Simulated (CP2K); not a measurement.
**GeICl2 (SMILES [Cl][Ge]([Cl])[I]): AM1**

What is the energy change on altering one bond length of GeICl2 at AM1? 

The results are computed with CP2K 2026.2.

3 further runs of the same task are left out: 1 that didn't finish, 2 set aside as unsound or not needed.

### 1 The system as given

GeICl2: 4 atoms, total charge 0, spin state doublet. As SMILES, `[Cl][Ge]([Cl])[I]`. The coordinates come from a PBE0-D4/def2-TZVP relaxation.

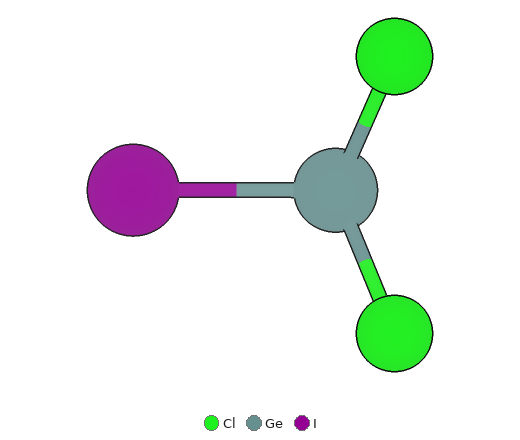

The structure, seen from a chosen angle (chlorine green, germanium teal, iodine purple).

### 2 The energy at AM1

File molecule.inp:

```
&GLOBAL
   PROJECT molecule
   RUN_TYPE ENERGY
   PRINT_LEVEL MEDIUM
&END GLOBAL
&FORCE_EVAL
   METHOD QS
   &DFT
      MULTIPLICITY 2
      SPIN_POLARIZED T
      &QS
         METHOD AM1
         EPS_DEFAULT 1.0E-10
         &SE
            &COULOMB
               CUTOFF [angstrom] 50
               RC_RANGE [angstrom] 0
            &END COULOMB
            &EXCHANGE
               CUTOFF [angstrom] 50
               RC_RANGE [angstrom] 0
            &END EXCHANGE
         &END SE
      &END QS
      # isolated system
      &POISSON
         PERIODIC NONE
         POISSON_SOLVER ANALYTIC
      &END POISSON
      &SCF
         SCF_GUESS ATOMIC
         EPS_SCF 1.0E-07
         MAX_SCF 80
         &DIAGONALIZATION
            ALGORITHM STANDARD
         &END DIAGONALIZATION
         &MIXING
            METHOD DIRECT_P_MIXING
            ALPHA 0.4
         &END MIXING
      &END SCF
      &PRINT
         &MOMENTS
            PERIODIC F
            REFERENCE COM
            MAX_MOMENT 1
         &END MOMENTS
         &MO ON
            ENERGIES T
            OCCUPATION_NUMBERS T
            NDIGITS 6
            &EACH
               QS_SCF 0
            &END EACH
            ADD_LAST NUMERIC
         &END MO
         &HIRSHFELD OFF
         &END HIRSHFELD
      &END PRINT
   &END DFT
   &SUBSYS
      # vacuum box
      &CELL
         ABC 18.4 18.9 19.3
         PERIODIC NONE
      &END CELL
      &COORD
         Cl     9.661150     9.956750    11.313550
         Ge     8.823750     9.095950     9.524850
         Cl    10.400750     7.979350     8.571850
         I      7.999250    10.920650     7.986450
      &END COORD
   &END SUBSYS
&END FORCE_EVAL
```

Run with:

```
$ OMP_NUM_THREADS=1 cp2k.psmp -i molecule.inp -o molecule.out
```

Standard output:

```text
CP2K| version string:                                       CP2K version 2026.2
[...]
 GLOBAL| Method name                                                        CP2K
[...]
 GLOBAL| Run type                                                         ENERGY
[...]
                             - Atoms:                                          4
[...]
                             - Spherical basis functions:                     16
[...]
 Number of electrons:                                                         13
[...]
     1 P_Mix/Diag. 0.40E+00    0.0     0.40649181       -41.4513462491 -4.15E+01
[...]
    72 DIIS/Diag.  0.73E-07    0.0     0.00000010       -43.3543586246 -9.95E-14
  *** SCF run converged in    72 steps ***
  Core-core repulsion energy [eV]:                           1031.27034617207437
  Core Hamiltonian energy [eV]:                             -1954.50755468017496
  Two-electron integral energy [eV]:                         -512.98977176149810
  Electronic energy [eV]:                                   -2211.00244056092424
  Total energy [eV]:                                        -1179.73209438884987
  Atomic reference energy [eV]:                              1177.47148774673155
  Heat of formation [kcal/mol]:                               -52.13083172999364
[...]
 SE_DIPOLE| Moment [Debye]          1.58230746       0.51315733       0.05655927
 SE_DIPOLE| Derivative [a.u.]       0.00000000       0.00000000       0.00000000
 ENERGY| Total FORCE_EVAL ( QS ) energy [hartree]            -43.354358624602099
[...]
```

Run time: 1.5 s. Hardware: 1 thread of Intel Xeon Platinum 8488C (Sapphire Rapids), shared host; peak memory 0.19 GiB.

### 3 The distorted shape at the same level

File calc.inp:

```
&GLOBAL
    PROJECT_NAME calc
    RUN_TYPE ENERGY
    PRINT_LEVEL MEDIUM
&END GLOBAL

&FORCE_EVAL
    METHOD QS
    &DFT
        MULTIPLICITY 2
        UKS T
        ! Quickstep
        &QS
            METHOD AM1
            EPS_DEFAULT 1.0E-10
            &SE
                &COULOMB
                    CUTOFF [angstrom] 50
                    RC_RANGE [angstrom] 0
                &END COULOMB
                &EXCHANGE
                    CUTOFF [angstrom] 50
                    RC_RANGE [angstrom] 0
                &END EXCHANGE
            &END SE
        &END QS
        ! cluster boundary conditions
        &POISSON
            PERIODIC NONE
            POISSON_SOLVER ANALYTIC
        &END POISSON
        &SCF
            SCF_GUESS ATOMIC
            EPS_SCF 1.0E-07
            MAX_SCF 40
            &OT
                MINIMIZER CG
                PRECONDITIONER FULL_SINGLE_INVERSE
            &END OT
            &OUTER_SCF
                EPS_SCF 1.0E-07
                MAX_SCF 10
            &END OUTER_SCF
        &END SCF
        &PRINT
            &MOMENTS
                PERIODIC F
                REFERENCE COM
                MAX_MOMENT 1
            &END MOMENTS
            &MO_CUBES
                NLUMO 3
                NHOMO -1
                WRITE_CUBE F
            &END MO_CUBES
            &HIRSHFELD OFF
            &END HIRSHFELD
        &END PRINT
    &END DFT
    &SUBSYS
        &CELL
            ABC 18.5 18.9 21.1
            PERIODIC NONE
        &END CELL
        &COORD
            Cl    10.499650    10.817548    13.107899
            Ge     8.824850     9.095950     9.530502
            Cl    10.401850     7.979350     8.577502
            I      8.000350    10.920650     7.992102
        &END COORD
    &END SUBSYS
&END FORCE_EVAL
```

Run with:

```
$ OMP_NUM_THREADS=1 cp2k.psmp calc.inp > calc.out
```

Standard output:

```text
CP2K| version string:                                       CP2K version 2026.2
[...]
 GLOBAL| Method name                                                        CP2K
[...]
 GLOBAL| Run type                                                         ENERGY
[...]
                             - Atoms:                                          4
[...]
                             - Spherical basis functions:                     16
[...]
 Number of electrons:                                                         13
[...]
     1 OT CG       0.80E-01    0.0     0.19898658       -41.3736728354 -4.14E+01
[...]
     9 OT CG       0.46E+00    0.0     0.00000010       -43.2212825549 -1.38E-12
  *** SCF run converged in     9 steps ***
  Core-core repulsion energy [eV]:                            832.54368347554191
  Core Hamiltonian energy [eV]:                             -1940.59674758779988
  Two-electron integral energy [eV]:                         -136.11569252130241
  Electronic energy [eV]:                                   -2008.65459384845121
  Total energy [eV]:                                        -1176.11091037290907
  Atomic reference energy [eV]:                              1177.47148774673155
  Heat of formation [kcal/mol]:                                31.37566209391953
[...]
 SE_DIPOLE| Moment [Debye]          0.65076323       0.09512790      -1.39743355
 SE_DIPOLE| Derivative [a.u.]       0.00000000       0.00000000       0.00000000
 *** WARNING in qs_scf_post_se.F:140 :: Printing of MO cube files not ***
 *** implemented for Semi-Empirical method.                           ***
 ENERGY| Total FORCE_EVAL ( QS ) energy [hartree]            -43.221282554857552
[...]
```

It took 7.2 s on 1 thread of Intel Xeon Platinum 8488C (Sapphire Rapids), shared host; peak memory 0.18 GiB.

### 4 What came out

Level: AM1.

| quantity | value |
| --- | --- |
| first shape: total energy | -43.35436 Eh |
| first shape: dipole moment | 1.66 D |
| first shape: HOMO energy (highest over α and β) | -10.41 eV |
| first shape: heat of formation | -52.1 kcal/mol |
| distorted shape: total energy | -43.22128 Eh |
| distorted shape: dipole moment | 1.54 D |
| distorted shape: heat of formation | 31.4 kcal/mol |
| energy change with the Cl1–Ge2 bond stretched from 2.154 to 4.309 Å | 3.621 eV |

In words: With the Cl1–Ge2 bond stretched from 2.154 to 4.309 Å the energy rises by 3.62 eV (349 kJ/mol). The first shape isn't relaxed at this level, so the change isn't measured from a minimum.
